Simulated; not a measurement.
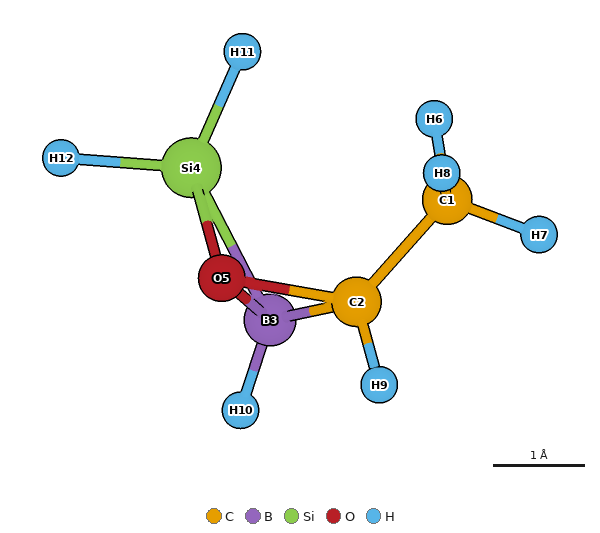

Figure 1. The structure as given in the input (ball-and-stick view, seen at a tilt; atoms are numbered from 1 in the order of the input).

**Nudged elastic band, with input and output: C₂H₇BOSi**

C₂H₇BOSi, computed with RKS B3LYP-D4/STO-3G.

It belongs to a series of runs on one base structure; here: band between the two ends. Figures and captions count atoms from 1; the log counts them from 0 in places.

## The input
```yaml
crystal:
  periodic: [false, false, false]
  atoms:
    - { symbol: C, position_ang: [-1.256115, 0.965238, -0.036009] }
    - { symbol: C, position_ang: [-0.602217, -0.31943, -0.597594] }
    - { symbol: B, position_ang: [0.257354, -1.424219, 0.097712] }
    - { symbol: Si, position_ang: [1.556613, -0.241531, 0.822641] }
    - { symbol: O, position_ang: [0.903132, -0.288072, -0.898303] }
    - { symbol: H, position_ang: [-0.873988, 1.238019, 0.957263] }
    - { symbol: H, position_ang: [-2.338351, 0.780746, 0.053401] }
    - { symbol: H, position_ang: [-1.112506, 1.819958, -0.71762] }
    - { symbol: H, position_ang: [-1.094236, -0.62112, -1.541667] }
    - { symbol: H, position_ang: [0.295473, -2.563496, -0.140576] }
    - { symbol: H, position_ang: [1.368287, 1.08339, 1.375034] }
    - { symbol: H, position_ang: [2.973356, -0.484783, 0.659817] }
basis:
  gaussian: { orbitals: STO-3G }
hamiltonian:
  xc: b3lyp
  dispersion: d4
neb:
  order_check: false
  images: 5
  f_tol: 0.05
  max_iterations: 49
  initial_path: idpp
  final_atoms:
    - { symbol: C, position_ang: [-1.23021117, 0.99521464, -0.07807803] }
    - { symbol: C, position_ang: [-0.54088995, -0.25062602, -0.68308815] }
    - { symbol: B, position_ang: [0.22484822, -1.43270257, -0.0053354] }
    - { symbol: Si, position_ang: [1.45872258, -0.35006619, 0.95175936] }
    - { symbol: O, position_ang: [0.98754298, -0.22826535, -0.82331235] }
    - { symbol: H, position_ang: [-1.00792445, 1.90237385, -0.66453671] }
    - { symbol: H, position_ang: [-0.94417105, 1.17228722, 0.96813888] }
    - { symbol: H, position_ang: [-2.31864154, 0.827495, -0.11041359] }
    - { symbol: H, position_ang: [-0.93665021, -0.45632104, -1.69565715] }
    - { symbol: H, position_ang: [0.27127752, -2.54656573, -0.34134189] }
    - { symbol: H, position_ang: [1.23188866, 0.92395231, 1.60088969] }
    - { symbol: H, position_ang: [2.88101041, -0.61207612, 0.91507433] }
```

Launched with:
```bash
dft run input.yaml --threads 1 --pin off --max-ram 2048MiB --backend cpu --events-out ev --progress --plain --runs-dir out
```

## What the program printed
```
Engine: dft, x86_64-unknown-linux-gnu
Functional definition: B3LYP
  parameter a0 = 0.2
  parameter ax = 0.72
  parameter ac = 0.81
  exchange = (1 - a0 - ax)*slater_x + ax*b88_x + a0*exact_x
  correlation = (1 - ac)*vwn_rpa_c + ac*lyp_c
525 factors; integrals over basis functions are off by at most 1.6e-5 eV
mean field evaluation 1: about -12634.0813 eV, gradient 1.7e1 eV
mean field evaluation 2: about -12633.9391 eV, gradient 2.0e1 eV
mean field evaluation 4: about -12635.2088 eV, gradient 1.4e0 eV
mean field evaluation 8: about -12635.1412 eV, gradient 3.0e-2 eV
mean field -12635.14121371 eV, -464.3328751977 hartree, gradient 1.4e-5 eV, S^2 0.000000; 0 other end points of the search recorded, 0 dependent functions left out
the calculation of the forces begins
reference -12635.14140532 eV, -464.3328822391 hartree; 23, 23 occupied and 13, 13 virtual orbitals, 525 factors
527 factors; integrals over basis functions are off by at most 2.7e-5 eV
mean field evaluation 16: about -12633.9464 eV, gradient 2.0e1 eV
mean field -12635.14109568 eV, -464.3328708601 hartree, gradient 1.4e-5 eV, S^2 0.000000; 0 other end points of the search recorded, 0 dependent functions left out
[... from here on the field's lines of each further geometry are left out, up to the last ...]
NEB iter   1: max|band force component| = 7.338e-1 eV/Å  barrier→ = 0.1432 eV  barrier← = 0.1432 eV  Δτ_max = 0.1694 Å  (154 SCF iters)
NEB iter   2: max|band force component| = 3.282e-1 eV/Å  barrier→ = 0.0691 eV  barrier← = 0.0691 eV  CI = image 3  Δτ_max = 0.0372 Å  (131 SCF iters)
NEB iter   3: max|band force component| = 7.889e-2 eV/Å  barrier→ = 0.0666 eV  barrier← = 0.0665 eV  CI = image 3  Δτ_max = 0.0070 Å  (119 SCF iters)
the calculation of the forces begins
reference -12635.12557100 eV, -464.3323003385 hartree; 23, 23 occupied and 13, 13 virtual orbitals, 527 factors
525 factors; integrals over basis functions are off by at most 3.7e-5 eV
mean field -12635.07396737 eV, -464.3304039401 hartree, gradient 9.8e-6 eV, S^2 0.000000; 1 other end points of the search recorded, 0 dependent functions left out
the calculation of the forces begins
reference -12635.07415923 eV, -464.3304109909 hartree; 23, 23 occupied and 13, 13 virtual orbitals, 525 factors
NEB iter   4: max|band force component| = 2.861e-2 eV/Å  barrier→ = 0.0663 eV  barrier← = 0.0663 eV  CI = image 3  Δτ_max = 0.0000 Å  (213 SCF iters)
```

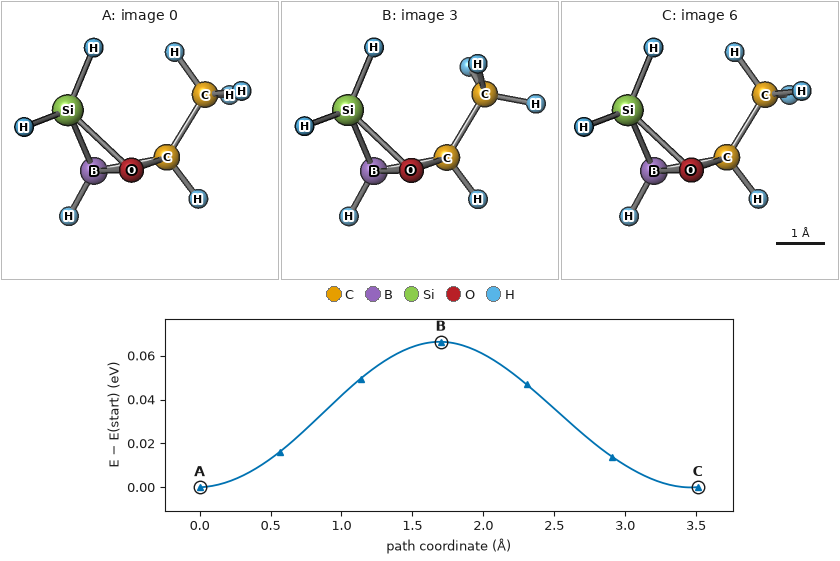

Figure 2. Images of the last band (counted from 0; ball-and-stick, seen at a tilt) above the energy along the path; the line is a cubic interpolation that uses the forces. The highest image is number 3, 0.066 eV above the start and 0.066 eV above the end (the climbing image); start and end have the same energy. The path is 3.51 Å long. The band converged in 4 iterations.

```
Total energy: -12635.48860381 eV, -464.3456415482 hartree
Atom 0 at    -1.123820     1.100767    -0.172608 Å, force    -0.001398     0.002225     0.008578 eV/Å
Atom 1 at    -0.454414    -0.163647    -0.782559 Å, force     0.007728    -0.006311     0.004862 eV/Å
Atom 2 at     0.115950    -1.447244    -0.095271 Å, force    -0.009846    -0.011905     0.008050 eV/Å
Atom 3 at     1.260567    -0.534498     1.114258 Å, force    -0.000418    -0.006127     0.011696 eV/Å
Atom 4 at     1.075909    -0.264309    -0.700524 Å, force     0.003022     0.018442    -0.020655 eV/Å
Atom 5 at    -0.387302     1.746448     0.329044 Å, force     0.003079     0.002455     0.001883 eV/Å
Atom 6 at    -1.887311     0.818438     0.569310 Å, force     0.003699    -0.001558    -0.003887 eV/Å
Atom 7 at    -1.609089     1.695752    -0.959871 Å, force    -0.003917     0.000634    -0.006457 eV/Å
Atom 8 at    -0.709714    -0.278757    -1.852034 Å, force    -0.001337     0.001433    -0.002775 eV/Å
Atom 9 at     0.127215    -2.537812    -0.503370 Å, force    -0.000457    -0.000587    -0.000487 eV/Å
Atom 10 at     1.015663     0.705175     1.820171 Å, force     0.000012     0.000064    -0.002188 eV/Å
Atom 11 at     2.653150    -0.895612     1.267553 Å, force    -0.000167     0.001234     0.001381 eV/Å
Dipole moment:     0.042324     0.274683     0.241345 e Å
this run last wrote the band of iteration 4 to [file]
```

## The last band as extended XYZ (Å, eV, eV/Å)
```
12
Properties=species:S:1:pos:R:3:forces:R:3 image=0 energy=-12635.55473
C    -1.2561    0.9652   -0.0360    0.0082   0.0019  -0.0052
C    -0.6022   -0.3194   -0.5976    0.0001  -0.0079  -0.0006
B     0.2574   -1.4242    0.0977   -0.0018   0.0011  -0.0033
Si    1.5566   -0.2415    0.8226    0.0021  -0.0017   0.0007
O     0.9031   -0.2881   -0.8983   -0.0059   0.0046   0.0053
H    -0.8740    1.2380    0.9573   -0.0011  -0.0028   0.0029
H    -2.3384    0.7807    0.0534   -0.0006  -0.0004   0.0004
H    -1.1125    1.8200   -0.7176   -0.0011   0.0028   0.0003
H    -1.0942   -0.6211   -1.5417    0.0006   0.0003  -0.0002
H     0.2955   -2.5635   -0.1406   -0.0010   0.0013   0.0024
H     1.3683    1.0834    1.3750   -0.0008  -0.0008  -0.0024
H     2.9734   -0.4848    0.6598    0.0014   0.0017  -0.0002
12
Properties=species:S:1:pos:R:3:forces:R:3 image=1 energy=-12635.53847
C    -1.2261    1.0121   -0.0966   -0.0088   0.0027   0.0011
C    -0.5576   -0.2630   -0.6627    0.0040  -0.0080   0.0028
B     0.2067   -1.4285    0.0432   -0.0100  -0.0102   0.0187
Si    1.4811   -0.3395    0.9340    0.0090   0.0001   0.0027
O     0.9681   -0.2661   -0.8349    0.0069   0.0155  -0.0215
H    -0.6926    1.4180    0.7736   -0.0110  -0.0192   0.0205
H    -2.2473    0.7513    0.2247   -0.0145   0.0029  -0.0257
H    -1.2985    1.8008   -0.8622    0.0234   0.0092   0.0033
H    -0.9781   -0.5129   -1.6552   -0.0087   0.0016   0.0046
H     0.2267   -2.5539   -0.2556    0.0006  -0.0009   0.0061
H     1.2972    0.9547    1.5564    0.0048   0.0032  -0.0061
H     2.8970   -0.6284    0.8693    0.0041   0.0029  -0.0065
12
Properties=species:S:1:pos:R:3:forces:R:3 image=2 energy=-12635.50524
C    -1.1806    1.0583   -0.1436   -0.0100   0.0006   0.0058
C    -0.5089   -0.2128   -0.7257    0.0051  -0.0086   0.0025
B     0.1585   -1.4377   -0.0211   -0.0102  -0.0083   0.0221
Si    1.3795   -0.4371    1.0322    0.0090  -0.0057   0.0109
O     1.0253   -0.2602   -0.7692    0.0093   0.0191  -0.0308
H    -0.5221    1.5891    0.5582   -0.0068  -0.0164   0.0254
H    -2.0932    0.7717    0.4031   -0.0193   0.0003  -0.0260
H    -1.4627    1.7586   -0.9440    0.0211   0.0123  -0.0068
H    -0.8502   -0.4027   -1.7605   -0.0101   0.0015   0.0018
H     0.1706   -2.5467   -0.3760   -0.0010  -0.0008   0.0063
H     1.1724    0.8275    1.7058    0.0075   0.0014  -0.0046
H     2.7881   -0.7632    1.0750    0.0055   0.0045  -0.0067
12
Properties=species:S:1:pos:R:3:forces:R:3 image=3 energy=-12635.48841
C    -1.1238    1.1008   -0.1726   -0.0014   0.0022   0.0086
C    -0.4544   -0.1636   -0.7826    0.0077  -0.0063   0.0049
B     0.1159   -1.4472   -0.0953   -0.0098  -0.0119   0.0080
Si    1.2606   -0.5345    1.1143   -0.0004  -0.0061   0.0117
O     1.0759   -0.2643   -0.7005    0.0030   0.0184  -0.0207
H    -0.3873    1.7464    0.3290    0.0031   0.0025   0.0019
H    -1.8873    0.8184    0.5693    0.0037  -0.0016  -0.0039
H    -1.6091    1.6958   -0.9599   -0.0039   0.0006  -0.0065
H    -0.7097   -0.2788   -1.8520   -0.0013   0.0014  -0.0028
H     0.1272   -2.5378   -0.5034   -0.0005  -0.0006  -0.0005
H     1.0157    0.7052    1.8202    0.0000   0.0001  -0.0022
H     2.6532   -0.8956    1.2676   -0.0002   0.0012   0.0014
12
Properties=species:S:1:pos:R:3:forces:R:3 image=4 energy=-12635.50783
C    -1.0617    1.1405   -0.1909    0.0042   0.0043   0.0102
C    -0.3913   -0.1094   -0.8292    0.0097  -0.0069   0.0018
B     0.0795   -1.4500   -0.1747   -0.0032  -0.0070   0.0074
Si    1.1325   -0.6320    1.1814   -0.0089  -0.0140   0.0092
O     1.1220   -0.2714   -0.6247    0.0002   0.0150  -0.0162
H    -0.3132    1.9043    0.0757    0.0049   0.0164  -0.0274
H    -1.6279    0.8825    0.7168    0.0252   0.0017   0.0174
H    -1.7557    1.5933   -0.9138   -0.0237  -0.0144   0.0023
H    -0.5539   -0.1411   -1.9221    0.0069   0.0074  -0.0055
H     0.0957   -2.5189   -0.6363   -0.0006   0.0008  -0.0075
H     0.8547    0.5877    1.9097   -0.0076  -0.0044  -0.0016
H     2.4960   -1.0406    1.4420   -0.0072   0.0012   0.0100
12
Properties=species:S:1:pos:R:3:forces:R:3 image=5 energy=-12635.54081
C    -1.0025    1.1883   -0.2187    0.0016   0.0043   0.0015
C    -0.3191   -0.0484   -0.8586    0.0064   0.0032  -0.0008
B     0.0464   -1.4391   -0.2436    0.0001  -0.0018   0.0015
Si    1.0076   -0.7365    1.2404   -0.0020  -0.0096   0.0068
O     1.1641   -0.2775   -0.5349    0.0001   0.0053  -0.0031
H    -0.3201    2.0544   -0.1918   -0.0031   0.0096  -0.0239
H    -1.3581    0.9910    0.8027    0.0214   0.0050   0.0105
H    -1.8701    1.4645   -0.8368   -0.0183  -0.0150   0.0069
H    -0.3846   -0.0093   -1.9619    0.0044   0.0049  -0.0024
H     0.0683   -2.4814   -0.7625   -0.0009   0.0017  -0.0049
H     0.7177    0.4549    2.0100   -0.0045  -0.0050   0.0013
H     2.3272   -1.2162    1.5900   -0.0054  -0.0026   0.0065
12
Properties=species:S:1:pos:R:3:forces:R:3 image=6 energy=-12635.55468
C    -1.0769    1.1400   -0.2247    0.0022   0.0018   0.0138
C    -0.3993   -0.1242   -0.8044   -0.0106  -0.0014   0.0017
B     0.0783   -1.4428   -0.1143   -0.0008   0.0054  -0.0070
Si    1.1743   -0.6012    1.1899   -0.0006  -0.0040   0.0202
O     1.1172   -0.2741   -0.6205    0.0049   0.0024  -0.0127
H    -0.6427    2.0600   -0.6504   -0.0061  -0.0064   0.0031
H    -1.0104    1.1924    0.8710   -0.0059   0.0022  -0.0122
H    -2.1431    1.1078   -0.5006    0.0105   0.0019  -0.0010
H    -0.5825   -0.1946   -1.8933    0.0036  -0.0003  -0.0033
H     0.0861   -2.5218   -0.5519   -0.0026  -0.0048   0.0008
H     0.9389    0.6315    1.9117    0.0041   0.0000  -0.0018
H     2.5370   -1.0284    1.4216    0.0012   0.0034  -0.0016
```

## Results in brief

```csv
quantity,value
outcome,converged
"highest image above the start",0.066 eV
"highest image above the end",0.066 eV
hardware,"1 thread of Intel Xeon @ 2.50GHz (Skylake/Cascade Lake), 189 GiB of memory available, shared host"
wall time,2.2 min
peak memory,0.12 GiB
```

Whether the highest image is a saddle point, and of what order, was not checked.
